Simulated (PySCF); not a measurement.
```xyz
20

C     2.8909    0.4899    0.0261
C     1.5534    0.1401   -0.6145
C     0.5144   -0.2655    0.4293
C    -0.8324   -0.5837   -0.1990
C    -1.9771   -0.8966    0.7879
N    -2.6712    0.2434    0.2696
C    -1.6648    0.6260   -0.6748
H     2.7768    1.3219    0.7176
H     3.2834   -0.3614    0.5783
H     3.6176    0.7716   -0.7323
H     1.6927   -0.6809   -1.3216
H     1.1822    0.9997   -1.1763
H     0.3905    0.5433    1.1529
H     0.8699   -1.1462    0.9708
H    -0.7137   -1.3472   -0.9689
H    -1.6943   -0.8252    1.8484
H    -2.4795   -1.8614    0.6276
H    -3.5613    0.6370    0.4899
H    -1.9770    0.5913   -1.7284
H    -1.2002    1.6040   -0.4826
```

Geometry: GFN2-xTB.

These are results of PBE0/pcSseg-1, SCF density, gas phase, non-relativistic (PySCF 2.14.0), not measurements.

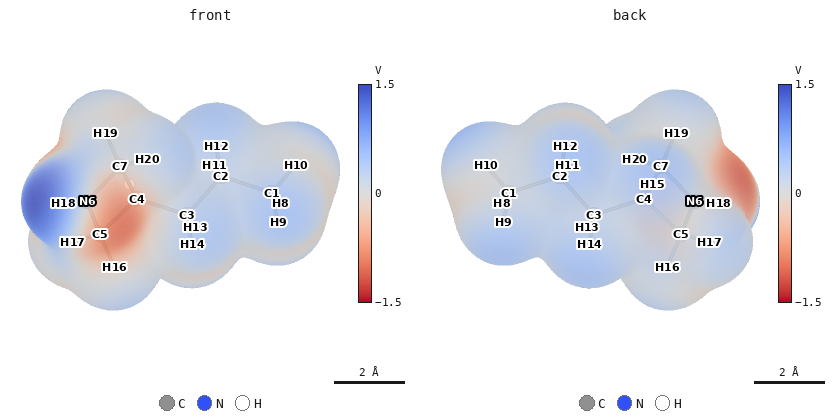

C6H13N. The molecular electrostatic potential painted on the density surface at 0.002 e/bohr³, seen from the front and from behind; red is negative and blue positive.

### Where is the surface potential most negative and most positive?

The most negative region (about −1.0 V) lies over N6, the most positive (about +1.2 V) over H18.

### What dipole moment does the calculation give?

Its dipole moment is 0.05 D.

Cost: the PBE0/pcSseg-1 NMR shielding run behind this (20 atoms in its input) needed 30 s of wall time on one thread of Arm Neoverse V1, with a peak memory of 0.9 GiB. The host was shared with other jobs, which can slow a run.
